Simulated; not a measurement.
## Electronic structure of AsH$_{8}$NOSi$_{2}$ (SMILES N[Si](O)([SiH3])[AsH2]) in real space

| atom | x (Å) | y (Å) | z (Å) |
| --- | --- | --- | --- |
| N | -1.8263 | -0.6402 | 0.5583 |
| Si | -0.1283 | -0.3860 | 0.4174 |
| O | 0.7190 | -1.7947 | 0.7766 |
| Si | 0.3411 | 0.2864 | -1.7871 |
| As | 0.3937 | 1.2682 | 2.0671 |
| H | -2.2496 | -0.7377 | 1.4772 |
| H | -2.3120 | -1.2147 | -0.1248 |
| H | 1.6741 | -1.7833 | 0.6359 |
| H | 1.8218 | 0.3284 | -1.9975 |
| H | -0.2355 | -0.6683 | -2.7851 |
| H | -0.2086 | 1.6476 | -2.0598 |
| H | 0.1431 | 2.4310 | 1.1047 |
| H | 1.8878 | 1.2284 | 1.7322 |

Method: RKS B3LYP-D4/def2-SVP.

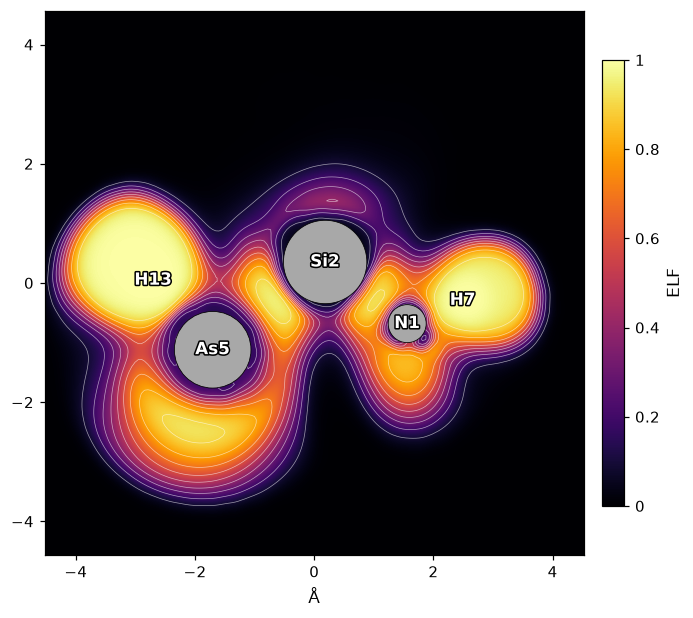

Figure 1. Electron localisation function on the plane of atoms Si2, As5 and H13. Grey discs cover the atomic cores.

> Describe what can be read from this map.

Atoms in the plane: N, Si, As and H. Si–N (1.72 Å): the ELF peaks at about 0.90 between the atoms (a shared but strongly polarised pair). Si–As (2.39 Å): the ELF peaks at about 0.95 between the atoms, as expected for a covalent bond. N–H (1.02 Å): the ELF climbs to about 1 towards the hydrogen, as it does in any bond to H: an ordinary covalent bond to hydrogen. The ELF also peaks beside As5, away from the bonds: lone-pair regions.

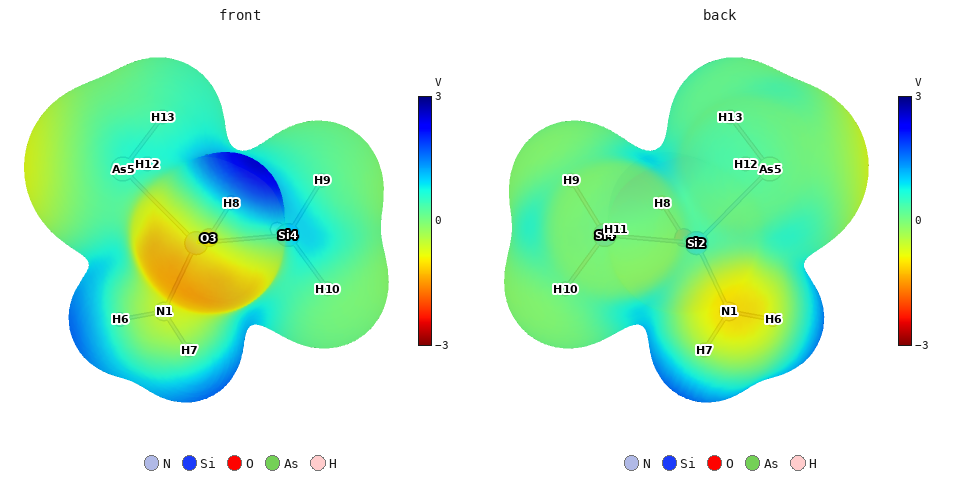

Figure 2. The molecular electrostatic potential painted on the density surface at 0.002 e/bohr³, seen from the front and from behind; red is negative and blue positive.

> Which sites attract a positive test charge, and which a negative one?

A positive charge is drawn to the negative regions and a negative charge to the positive ones. The most negative region (about −1.4 V) lies over O3, the most positive (about +2.4 V) over H8. O3 is a likely acceptor of a hydrogen bond.

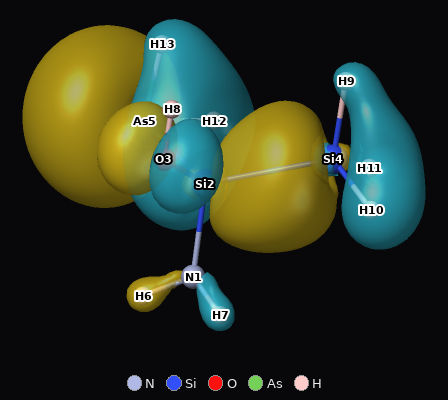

Figure 3. The HOMO at ±0.06 Å⁻³ᐟ² (yellow and cyan are the two phases), seen at a tilt.

> Where does this orbital lie, and at what energy?

Its weight (Hirshfeld) is mainly on As5 (about 50 %), Si2 (about 15 %), Si4 (about 15 %) and O3 (about 10 %). Its energy is −6.56 eV.

Timing: the B3LYP-D4/def2-SVP relaxation behind this (13 atoms in its input) took 91 s of wall time on 2 threads of Intel Xeon Platinum 8488C (Sapphire Rapids), with a peak memory of 0.4 GiB. The command was `dft run input.yaml --threads 2 --pin off --max-ram 3072MiB --backend cpu --events-out ev --progress --plain --runs-dir out`. The host was shared, so the time is rough. The program was a development build.
